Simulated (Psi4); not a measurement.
# B2PLYP/cc-pVTZ (density fitting for correlation) run of N2H4 (hydrazine)

Aim: the vertical ionisation energy of N2H4 (hydrazine) at B2PLYP/cc-pVTZ (density fitting for correlation), from 2 runs. 

The results are computed with Psi4 1.11.

### 1 The structure to begin with

N2H4: 6 atoms, total charge 0, spin state singlet. SMILES: `NN`. The shape is that of a PBE0-D4/def2-TZVP optimisation. This is one conformer, not always the lowest.

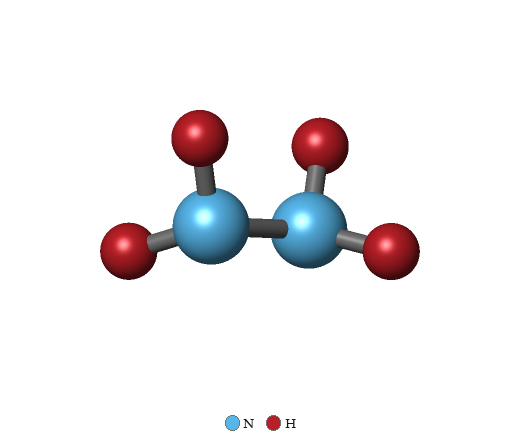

The structure, seen from a chosen angle (nitrogen blue, hydrogen red).

### 2 A single-point energy at B2PLYP/cc-pVTZ (density fitting for correlation)

calc.py reads:

```python
import psi4

psi4.set_memory(1600000000)
psi4.set_num_threads(1)
psi4.core.set_output_file('run.log', False)

molecule = psi4.geometry("""
0 1
N     -0.135100    -0.701700     0.195900
N      0.447300     0.583800     0.089900
H     -1.076200    -0.737600    -0.180500
H      0.438700    -1.352200    -0.322700
H      0.103900     1.104700    -0.709700
H      0.221500     1.102900     0.927100
symmetry c1
no_reorient
no_com
""")

psi4.set_options({
    'basis': 'cc-pVTZ',
    'puream': True,
    'e_convergence': 1e-09,
    'd_convergence': 1e-08,
    'scf_type': 'pk',
    'dft_radial_points': 99,
    'dft_spherical_points': 590,
    'num_frozen_docc': 2,
})

energy_value, wavefunction = psi4.energy('b2plyp', return_wfn=True)
print(f'total energy {energy_value:.8f} hartree = {energy_value * 27.211386:.5f} eV')
```

Command:

```bash
$ python calc.py
```

run.log (excerpt; [...] marks lines left out):

```text
[...]
  Running in c1 symmetry.
[...]
  Nuclear repulsion =   41.833711016275608
[...]
  Multiplicity = 1
[...]
  Nalpha       = 9
  Nbeta        = 9
[...]
    Number of basis functions: 116
[...]
   @RKS iter   1:  -111.51913395077925   -3.25743e-01   5.23407e-03 ADIIS/DIIS
[...]
   @RKS iter   9:  -111.67874630813979   -6.04246e-11   8.83667e-09 DIIS
[...]
    Orbital Energies [Eh]
    ---------------------
    Doubly Occupied:
       1A    -14.837068     2A    -14.836774     3A     -1.076107
       4A     -0.852823     5A     -0.574355     6A     -0.562458
       7A     -0.518597     8A     -0.317216     9A     -0.313187
[...]
  @RKS Final Energy:  -111.67874630813979
   => Energetics <=
    Nuclear Repulsion Energy =             41.8337110162756076
    One-Electron Energy =                -233.9675564101085854
    Two-Electron Energy =                  87.7975231302888091
    DFT Exchange-Correlation Energy =      -7.3424240445956173
    Empirical Dispersion Energy =           0.0000000000000000
    VV10 Nonlocal Energy =                  0.0000000000000000
    Total Energy =                       -111.6787463081397931
[...]
 Multipole Moments:
 ------------------------------------------------------------------------------------
     Multipole            Electronic (a.u.)      Nuclear  (a.u.)        Total (a.u.)
 ------------------------------------------------------------------------------------
 L = 1.  Multiply by 2.5417464519 to convert [e a0] to [Debye]
 Dipole X            :         -4.0767435            3.5400240           -0.5367196
 Dipole Y            :          1.5396383           -1.3369812            0.2026571
 Dipole Z            :         -3.7318941            3.2405024           -0.4913918
 Magnitude           :                                                    0.7553831
[...]
```

On the terminal:

```text
total energy -111.82060740 hartree = -3042.79371 eV
```

Wall time 17 s (1 thread of AMD EPYC 9B14 (Zen 4), shared host); peak memory 0.69 GiB.

### 3 The doublet cation at the same level

h4n2.xyz reads:

```xyz
6
H4N2
N     -0.135100    -0.701700     0.195900
N      0.447300     0.583800     0.089900
H     -1.076200    -0.737600    -0.180500
H      0.438700    -1.352200    -0.322700
H      0.103900     1.104700    -0.709700
H      0.221500     1.102900     0.927100
```

run_ase.py reads:

```python
import numpy as np
from ase.calculators.psi4 import Psi4
from ase.io import read

a = read('h4n2.xyz')
calc = Psi4(atoms=a, method='b2plyp', basis='cc-pVTZ', memory='1600MB', num_threads=1, charge=1, multiplicity=2, label='calc', reference='uks')
calc.psi4.set_options({'puream': True, 'e_convergence': 1e-09, 'd_convergence': 1e-08, 'scf_type': 'pk', 'dft_radial_points': 99, 'dft_spherical_points': 590, 'num_frozen_docc': 2, 'maxiter': 100})
a.calc = calc

print(f'energy: {a.get_potential_energy():.6f} eV')
```

Command:

```bash
$ python run_ase.py
```

calc.dat (excerpt; [...] marks lines left out):

```text
[...]
  Running in c1 symmetry.
[...]
  Nuclear repulsion =   41.833711016275608
[...]
  Multiplicity = 2
[...]
  Nalpha       = 9
  Nbeta        = 8
[...]
    Number of basis functions: 116
[...]
   @UKS iter   1:  -111.27561549265943   -8.22241e-02   2.67911e-03 DIIS/ADIIS
[...]
   @UKS iter  15:  -111.32121673856780   -1.62146e-11   8.58484e-09 DIIS
[...]
   @S^2 Observed:                7.619763278E-01
[...]
    Orbital Energies [Eh]
    ---------------------
    Alpha Occupied:
       1A    -15.214831     2A    -15.214527     3A     -1.439475
       4A     -1.208911     5A     -0.915305     6A     -0.913583
       7A     -0.865184     8A     -0.699037     9A     -0.687616
    Alpha Virtual:
      10A     -0.158675    11A     -0.129691    12A     -0.084242
      13A     -0.072062    14A     -0.014263    15A      0.138629
      16A      0.168341    17A      0.173860    18A      0.211865
      19A      0.223197    20A      0.231022    21A      0.261519
      22A      0.334565    23A      0.353938    24A      0.369617
      25A      0.388988    26A      0.398195    27A      0.447827
[...]
  @UKS Final Energy:  -111.32121673856780
   => Energetics <=
    Nuclear Repulsion Energy =             41.8337110162756076
    One-Electron Energy =                -227.8023959739377347
    Two-Electron Energy =                  81.8175536292304741
    DFT Exchange-Correlation Energy =      -7.1700854101361431
    Empirical Dispersion Energy =           0.0000000000000000
    VV10 Nonlocal Energy =                  0.0000000000000000
    Total Energy =                       -111.3212167385677986
[...]
 Multipole Moments:
 ------------------------------------------------------------------------------------
     Multipole            Electronic (a.u.)      Nuclear  (a.u.)        Total (a.u.)
 ------------------------------------------------------------------------------------
 L = 1.  Multiply by 2.5417464519 to convert [e a0] to [Debye]
 Dipole X            :          0.2362711           -0.7676393           -0.5313683
 Dipole Y            :         -0.0893458            0.2898422            0.2004965
 Dipole Z            :          0.2163945           -0.7028019           -0.4864074
 Magnitude           :                                                    0.7477588
[...]
```

On the terminal:

```text
energy: -3032.889355 eV
```

Wall time 37 s (1 thread of AMD EPYC 9B14 (Zen 4), shared host); peak memory 0.72 GiB.

### 4 Summary of results

Level: B2PLYP/cc-pVTZ (density fitting for correlation), 2 core orbitals frozen.

```
                                                                quantity          value
                                              singlet N2H4: total energy  -111.82061 Eh
                         singlet N2H4: HOMO energy (SCF part's orbitals)       -8.52 eV
                         singlet N2H4: LUMO energy (SCF part's orbitals)        2.07 eV
                       singlet N2H4: HOMO–LUMO gap (SCF part's orbitals)       10.60 eV
                                            doublet cation: total energy  -111.45663 Eh
doublet cation: HOMO energy (SCF part's orbitals) (highest over α and β)      -16.17 eV
 doublet cation: LUMO energy (SCF part's orbitals) (lowest over α and β)      -10.98 eV
                                                    doublet cation: ⟨S²⟩          0.762
                      vertical ionisation energy (to the doublet cation)       9.904 eV
```

In words: The vertical ionisation energy comes to 9.90 eV (956 kJ/mol). −ε(HOMO) before ionisation, 8.52 eV, is 1.38 eV below this ionisation energy.
